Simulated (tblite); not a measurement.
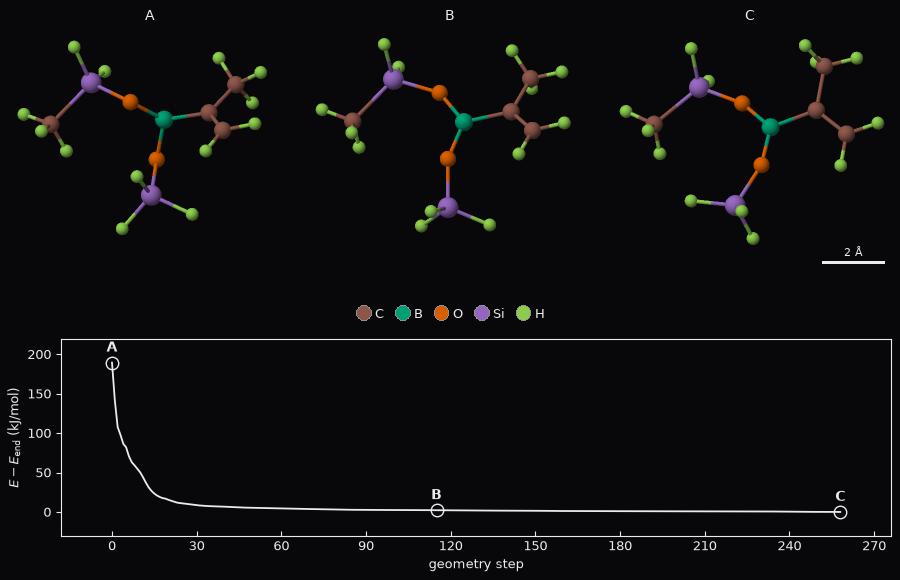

Frames of a relaxation of C₄H₁₃BO₂Si₂, marked on the history of the run. A ball-and-stick model, seen at a tilt.

Computed with GFN2-xTB geometry optimisation, gas phase in tblite 0.8.0. 

### Describe the path.

The energy falls by 189.3 kJ/mol in 258 geometry steps. The atom that moves furthest after the best rigid fit is an H atom (1.78 Å). By element the largest moves are H 1.78 Å, O 1.55 Å, C 0.95 Å, Si 0.90 Å, B 0.57 Å. Among the contacts that change: B–Si 2.564 → 2.899 Å, B–O 1.465 → 1.336 Å, B–O 1.445 → 1.337 Å, O–Si 1.708 → 1.604 Å. Bond angles that change, for instance: B–O–Si 108.5° → 160.3°, B–O–Si 113.4° → 162.0°, O–Si–C 106.5° → 114.8°. Among other motions, groups turn about C–C by about 25°. From step 0 to 115: an O atom moves most (1.35 Å), energy −187.1 kJ/mol. From step 115 to 258: an H atom moves most (1.60 Å), energy −2.20 kJ/mol.

| step | E − E(0), kJ/mol |
| --- | --- |
| 0 | 0.00 |
| 1 | -47.88 |
| 2 | -81.67 |
| 3 | -91.66 |
| 4 | -102.90 |
| 5 | -107.41 |
| 6 | -118.81 |
| 7 | -126.29 |
| 8 | -130.30 |
| 9 | -134.66 |
| 10 | -139.23 |
| 23 | -177.46 |
| 36 | -182.21 |
| 49 | -184.00 |
| 62 | -185.11 |
| 75 | -185.97 |
| 88 | -186.69 |
| 101 | -186.89 |
| 114 | -187.12 |
| 127 | -187.53 |
| 141 | -187.70 |
| 154 | -188.00 |
| 167 | -188.25 |
| 180 | -188.35 |
| 193 | -188.49 |
| 206 | -188.53 |
| 219 | -188.68 |
| 232 | -188.76 |
| 245 | -189.14 |
| 258 | -189.33 |

Cost: the GFN2-xTB geometry optimisation behind this (22 atoms in its input) took 4.6 s of wall time on one thread of Arm Neoverse N1, with a peak memory of 0.19 GiB. The host was shared with other jobs, which can slow a run.
